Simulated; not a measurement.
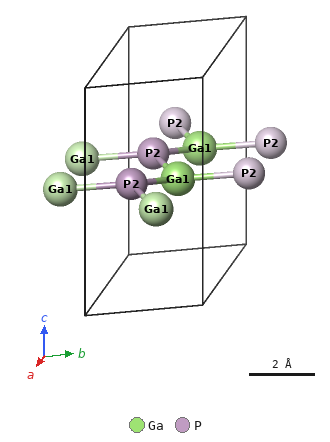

The input geometry (ball-and-stick view of the 2 × 1 repeat of the cell, with the vacuum cut short, seen slightly off an axis; neighbours outside the cell are drawn fainter; atoms are numbered from 1 in the order of the input). Near neighbours in the crystal (not all of them lie inside the picture): Ga has 3 P at 2.25 Å; P has 3 Ga at 2.25 Å.

Run report: GaP, Wannier-function calculation (part 1 of 2)

- system: GaP (slab, 2 atoms in the cell)
- method: maximally localised Wannier functions of r2SCAN bands, plane waves, PAW, no spin polarisation

The geometry comes from this level: r2SCAN. It belongs to a series of runs on one base structure; here: all s p, disentangled. Figures and captions count atoms from 1; the log counts them from 0 in places.

**Input file**
```yaml
crystal:
  lattice:
    - [3.8690461541, 0.0, 0.0]
    - [-1.934523077, 3.3506922579, 0.0]
    - [0.0, 0.0, 24.6]
  atoms:
    - { symbol: Ga, position: [0.3333333333, 0.6666666667, 0.3278017598] }
    - { symbol: P, position: [0.6666666667, 0.3333333333, 0.3388649069] }
  periodic: [true, true, false]
kpoints:
  mp_grid: { grid: [6, 6, 1] }
  band_path:
    path:
      - [0, 0, 0]
      - [0.5, 0, 0]
      - [0.3333333333333, 0.3333333333333, 0]
      - [0, 0, 0]
    npoints: 10
hamiltonian:
  xc: r2scan
scf:
  occupations: { method: fixed }
  n_extra_bands: 8
output:
  forces: false
  stress: false
  eigenvalues: true
  wannier:
    kmesh: [6, 6, 1]
    projections:
      - { species: P, l: s, shell: 3 }
      - { species: P, l: p, shell: 3 }
      - { species: Ga, l: s, shell: 4 }
      - { species: Ga, l: p, shell: 4 }
    minimise: true
    write_hr: true
    conv_tol: 1.0e-08
    max_iter: 3000
    disentanglement: { window: [-31.53, 12.66], frozen_window: [-13.53, -1.84] }
  write_density: true
  write_potential: true
  elf: true
  volumetric_format: npy
```

**File wannier.win**
```
! dft wannier90 interface
! projections by site (counted from 0) and shell: 1 3S, 1 3P, 0 4S, 0 4P
! states of the run's bands (counted from 1): 1-3, 6-49
num_bands = 47
num_wann  = 8
num_iter  = 2000
conv_tol = 1e-8
conv_window = 5
dis_win_min = -31.53
dis_win_max = 12.66
dis_froz_min = -13.53
dis_froz_max = -1.84
dis_num_iter = 10000
guiding_centres = true
write_hr = true

begin unit_cell_cart
Ang
       3.8690461541201597  -2.8867522044728826e-11                      0.0
      -1.9345230770350799        3.350692257896975                      0.0
                      0.0                      0.0                     24.6
end unit_cell_cart

begin atoms_frac
Ga        0.3333333333333333       0.6666666666666666             0.3278017598
P         0.6666666666666666      0.33333333333333326             0.3388649069
end atoms_frac

mp_grid = 6 6 1
```

Machine: 4 threads of Intel Xeon (Sapphire Rapids), 16 GiB of memory available, shared host.

Command:
```bash
dft run input.yaml --threads 4 --pin off --max-ram 5529MiB --backend cpu --events-out ev --progress --plain --runs-dir out
```

**What the program printed**
```
scf.n_extra_bands = 8 over 9 filled bands (N_el = 18.0): the run solves 17 bands
Engine: dft, x86_64-unknown-linux-gnu
Pseudopotentials: kind: paw
Pseudopotential: Ga, paw, valence charge 13, recommended cutoff 500 eV (meta_gga), Ga.paw
Pseudopotential: P, paw, valence charge 5, recommended cutoff 500 eV (meta_gga), P.paw
Functional definition: r2SCAN
  parameter k0 = 0.174
  parameter k1 = 0.065
  parameter a1 = 4.9479
  exchange = r2scan_x(k0 = k0, k1 = k1, a1 = a1)
  correlation = r2scan_c
Crystal: 2 atoms, lattice volume = 318.914 Å³
Basis set: ecut = 500 eV, 8063 PW (Γ), exchange–correlation on 120×120×720 points (64 copies of the dense FFT grid, shifted against one another)
Bands: 17, of which v1, the nominal top of the filled ones, is band 9 counted from 1 (8 counted from 0)
Symmetry: 6 space group operations
Space group: P3m1 (ITA 156), of the structure as read, at distance tolerance 6.8e-5 Å
k-points: 7 of 36 (time reversal used)
Non-local potential: Ga, projectors of the file, l = 0: 2, l = 1: 2, l = 2: 3, l = 3: 1
Non-local potential: P, projectors of the file, l = 0: 2, l = 1: 2, l = 2: 2
PAW form: soft (Blöchl's): semilocal exchange-correlation on the pseudo side does not see the compensation charge
PAW frozen core: Ga, regenerated for the run's functional (the file was generated under x = pbe(κ = 0.804, μ = 0.2195149727645171), c = pbe(β = 0.06672455060314922))
PAW frozen core: P, regenerated for the run's functional (the file was generated under x = pbe(κ = 0.804, μ = 0.2195149727645171), c = pbe(β = 0.06672455060314922))
PAW one-centre angular grid: Ga, 590 points (default); XC on 160 Gauss nodes
PAW one-centre angular grid: P, 302 points (default); XC on 160 Gauss nodes
Initial density: superposition of atomic densities (neutral atoms: chi_scale 0, normalization atom), corrected by the library's trained network
Initial wavefunctions: pseudopotential atomic-orbital guess
Functional: x = r2scan, c = r2scan; τ floored in thin density (d = 2e-4 eV/Å³)
SCF iter   1: F=—  HF=-4549.461550 eV  |F-HF|=—  |Δ(HF+E_count)|=         —  Δρ=3.44e-3  dr2=2.91e-2  dr2_τ=7.69e-3  ethr=1.77e-3  ⟨swp⟩=6.9  Hψ=680  notcnv=0  defer=37
preconditioner: auto → none  [insulator: Δε(μ)=2.090 eV  Ē_g=17.072 eV  n_scr=12 (ndim 8)  ℏωp=8.8 eV  f_vac=0.803  ε∞_Penn≈1.3]
SCF iter   2: F=—  HF=-4549.466359 eV  |F-HF|=—  |Δ(HF+E_count)|=   4.81e-3  Δρ=9.79e-4  dr2=8.18e-3  dr2_τ=1.52e-4  ethr=1.61e-4  ⟨swp⟩=3.0  Hψ=267  notcnv=0  defer=42
SCF iter   3: F=—  HF=-4549.464585 eV  |F-HF|=—  |Δ(HF+E_count)|=   1.77e-3  Δρ=7.13e-4  dr2=1.67e-3  dr2_τ=1.89e-5  ethr=4.54e-5  ⟨swp⟩=3.1  Hψ=208  notcnv=0  defer=42
SCF iter   4: F=—  HF=-4549.465196 eV  |F-HF|=—  |Δ(HF+E_count)|=   6.11e-4  Δρ=3.96e-4  dr2=8.78e-4  dr2_τ=5.74e-6  ethr=9.29e-6  ⟨swp⟩=3.7  Hψ=210  notcnv=0  defer=42
SCF iter   5: F=—  HF=-4549.465255 eV  |F-HF|=—  |Δ(HF+E_count)|=   5.93e-5  Δρ=7.36e-5  dr2=1.75e-5  dr2_τ=2.05e-7  ethr=4.88e-6  ⟨swp⟩=2.9  Hψ=152  notcnv=0  defer=42
SCF iter   6: F=—  HF=-4549.465232 eV  |F-HF|=—  |Δ(HF+E_count)|=   2.27e-5  Δρ=2.59e-5  dr2=2.19e-6  dr2_τ=1.31e-7  ethr=9.72e-8  ⟨swp⟩=2.4  Hψ=205  notcnv=0  defer=42
SCF iter   7: F=—  HF=-4549.465232 eV  |F-HF|=—  |Δ(HF+E_count)|=   7.84e-7  Δρ=8.05e-6  dr2=1.89e-7  dr2_τ=3.18e-9  ethr=1.22e-8  ⟨swp⟩=2.7  Hψ=216  notcnv=0  defer=42
SCF iter   8: F=-4549.465232 eV  HF=-4549.465232 eV  |F-HF|=2.92e-8  |Δ(HF+E_count)|=   1.09e-7  Δρ=1.37e-6  dr2=7.22e-9  dr2_τ=4.11e-10  ethr=5.56e-10  ⟨swp⟩=15.7  Hψ=960  notcnv=0
SCF 1 converged in 8 iterations: F = -4549.465232 eV  dr2 = 7.22e-9
  greatest PAW one-centre occupation: 0.994 electrons in one spin orbital (limit 2), on the Ga atom at site 0 (counted from 0), in its partial waves of l = 2
NSCF: frozen V_eff on 31 k-points
NSCF: frozen V_eff on 10 k-points
the Wannier pass solved 10 of the 36 points of its mesh, and has the states at the others by symmetry: states obtained by the crystal's operations at points that were solved too leave a residual of 7.44e-14 eV (read by the count's bands and the next), within 8.33e-6 eV
NSCF: frozen V_eff on 10 k-points
the Wannier pass solved 10 of the 36 points of its mesh, and has the states at the others by symmetry: states obtained by the crystal's operations at points that were solved too leave a residual of 2.28e-13 eV (read by the count's bands and the next), within 8.33e-6 eV
NSCF: frozen V_eff on 10 k-points
the Wannier pass solved 10 of the 36 points of its mesh, and has the states at the others by symmetry: states obtained by the crystal's operations at points that were solved too leave a residual of 1.34e-13 eV (read by the count's bands and the next), within 8.33e-6 eV
NSCF: frozen V_eff on 10 k-points
the Wannier pass solved 10 of the 36 points of its mesh, and has the states at the others by symmetry: states obtained by the crystal's operations at points that were solved too leave a residual of 2.96e-13 eV (read by the count's bands and the next), within 8.33e-6 eV
WARN: The output density's exchange-correlation potential varies sharply where the density is thin. Do not read a vacuum level from v_tot or v_xc, or from such a field of the output density. On a cell that repeats whose density bears no net charge and no dipole along the vacuum's axis use v_es (v_loc + v_h of the components); under efield.dipole_correction with no amplitude use v_es + v_field, which holds any external_charges[].barrier, or the levels of the report's work_function block, which leave it out; under a non-zero efield.amplitude the vacuum is tilted and has no level; on a cell that repeats and bears such a dipole with no correction it is tilted too, and efield.dipole_correction with no amplitude gives each side of its ramp a level where efield: is served; in a cell that repeats whose density bears a net charge (total_charge, or a fill off its count) it is curved and has none; of a slab under crystal.periodic whose density bears no net charge use v_es, which has a level on each side, short of where the two are joined; of another it falls or rises all the way out and has none; of a slab beside external_charges read slab_vacuum_level instead, which it has where they leave it neutral. The grid or the basis barely resolves most such structure, and the values can differ between equally converged runs; as a rule a tighter scf.convergence.dr2_threshold does not remove it. Where the density itself ripples (under the LDA too) a higher basis.ecutwfc lessens it. The files hold the spikes' plane waves up to the density's cutoff. Files: v_tot_of_output_density and the like, and their columns of v_z.tsv (output.write_potential); v_xc_of_output_density and the like, and their columns of v_comp_z.tsv (output.write_potential_components). Measured: with its Gaussian average of σ = 0.25 Å subtracted twice, the exchange-correlation potential is over 0.1 eV at 500 of the grid points where the equally averaged density (valence and model cores) is under 1e-3 e/Å³, and 0.302 eV at the most among them, at an averaged density of 1.0e-3 e/Å³. The input density's (outcome.potential() and, of a run that writes arrays, v_tot and v_xc) is over 0.1 eV, so measured, at 789 points of its own thin density, 0.313 eV at the most. See output.write_potential in the manual, Limitations
SCF converged after 8 iterations
Free energy (F): -4549.465232 eV
Harris-Foulkes:  -4549.465232 eV  (|F-HF|=2.92e-8)
Internal energy: -4549.465232 eV  (E = F + TS)
E sigma→0 (E₀):  -4549.465232 eV
Fermi energy:    -5.531737 eV
--- Per-component energies (eV) ---
  E_band       = -286.555990
  E_kinetic    = 183.976162
  E_local      = -14696.168387  (includes V_loc(G=0)·N_el)
  E_nonlocal   = 459.616100
  E_hartree    = 7157.134245
  E_xc         = -119.911935
  E_vxc        = -123.699490  (∫ρ·V_xc dr)
  E_paw        = -2578.624691  (= ΣΔE_a)
  E_vpaw       = -430.907550  (= ΣTr[D̂ρ^β])
  E_aug_tail   = -0.000041  (compensation charges beyond the density's cutoff)
  E_vtau       = 6.358893  (kinetic-family band-sum trace: ∫τ·v_τ [+ j·A + Jᵃ·Aᵃ] dr)
  E_ewald      = 5045.257227
  E_core_change = -0.743912  (= ΣΔE_core)
  E_smearing   = -0.000000  (= −TS)
  E_closure    = -0.000000  (closes the sum)
  Σ components = -4549.465232   (vs F -4549.465232, Δ=0.00e0)
--- Band table (eV; the first three rows and the last of 7) ---
  k-point 0: bands = ["-20.6428", "-20.4872", "-20.4872", "-20.4099", "-20.4099", "-17.1765", "-7.9033", "-6.1459", "-6.1459", "-3.3383", "-1.0858 (-1.0863°)", "-0.4254 (-0.4254°)", "-0.4254 (-0.4254°)", "0.0343", "0.4088", "1.0452", "1.4870"]
  k-point 1: bands = ["-20.6261", "-20.4914", "-20.4731", "-20.4153", "-20.4087", "-16.8809", "-8.2620", "-7.4800", "-6.6550", "-2.2508", "-0.9133 (-0.9134°)", "0.0445 (0.0352°)", "0.4173", "0.6000", "0.7302", "1.2463", "1.4346"]
  k-point 2: bands = ["-20.6062", "-20.4909", "-20.4499", "-20.4256", "-20.4009", "-16.0635", "-10.7664", "-7.4109", "-6.6653", "-2.6969", "-1.6726", "0.6101 (0.6092°)", "1.4935", "1.9958", "2.4929", "2.9840", "3.2327"]
  k-point 6: bands = ["-20.5683", "-20.5038", "-20.4471", "-20.4263", "-20.4022", "-14.9993", "-12.0669", "-9.4837", "-5.5317", "-2.9827", "0.7273", "1.0746", "2.5637 (2.5636°)", "2.9375 (2.9374°)", "3.5718 (3.5716°)", "3.7482", "4.1672"]
  ° read free of the cell's end (the report's vacuum.weakly_bound_levels)
Wannier search: line search 1 of at most 3000: gauge-dependent spread (as the search counts it) 5.7175337 Å², largest recent change 1.9e0 Å² and fall left 7.7e-3 Å² against conv_tol 1.0e-8 Å², 0 stops escaped
```

**File rho_z.tsv**
```
# z_ang	rho[e/angstrom^3]
# format = dft-planar-average/11
# lattice	3.869046154	-0.000000000	0.000000000
# lattice	-1.934523077	3.350692258	0.000000000
# lattice	0.000000000	0.000000000	24.600000000
# sites	2
# site	31	0.000000000	2.233794839	8.063923291
# site	15	1.934523077	1.116897419	8.336076710
0.000000	1.003864e-6
0.136667	-1.003697e-6
0.273333	1.009379e-6
0.410000	-1.008242e-6
0.546667	1.016198e-6
0.683333	-1.012698e-6
0.820000	1.024748e-6
0.956667	-1.016505e-6
1.093333	1.036578e-6
1.230000	-1.018077e-6
1.366667	1.053457e-6
1.503333	-1.014718e-6
1.640000	1.080953e-6
1.776667	-9.996548e-7
1.913333	1.127459e-6
2.050000	-9.598885e-7
2.186667	1.215485e-6
2.323333	-8.649488e-7
2.460000	1.386273e-6
2.596667	-6.520965e-7
2.733333	1.740232e-6
2.870000	-1.803002e-7
3.006667	2.472940e-6
3.143333	8.495712e-7
3.280000	4.054661e-6
3.416667	3.121763e-6
3.553333	7.469086e-6
3.690000	8.103953e-6
3.826667	1.493080e-5
3.963333	1.903842e-5
4.100000	3.115950e-5
4.236667	4.291747e-5
4.373333	6.655831e-5
4.510000	9.495219e-5
4.646667	1.432713e-4
4.783333	2.076753e-4
4.920000	3.091462e-4
5.056667	4.506969e-4
5.193333	6.651084e-4
5.330000	9.710033e-4
5.466667	1.425107e-3
5.603333	2.077594e-3
5.740000	3.033847e-3
5.876667	4.411111e-3
6.013333	6.411779e-3
6.150000	9.283368e-3
6.286667	1.341634e-2
6.423333	1.931332e-2
6.560000	2.771659e-2
6.696667	3.958621e-2
6.833333	5.630289e-2
6.970000	7.974304e-2
7.106667	1.128420e-1
7.243333	1.599016e-1
7.380000	2.278761e-1
7.516667	3.358638e-1
7.653333	5.369194e-1
7.790000	8.979382e-1
7.926667	1.346037e0
```

Cost: the run behind this (2 atoms in its input) took 18 s of wall time on 4 threads of Intel Xeon Platinum 8488C (Sapphire Rapids). The machine was shared, so the time is rough. The program was a development build.
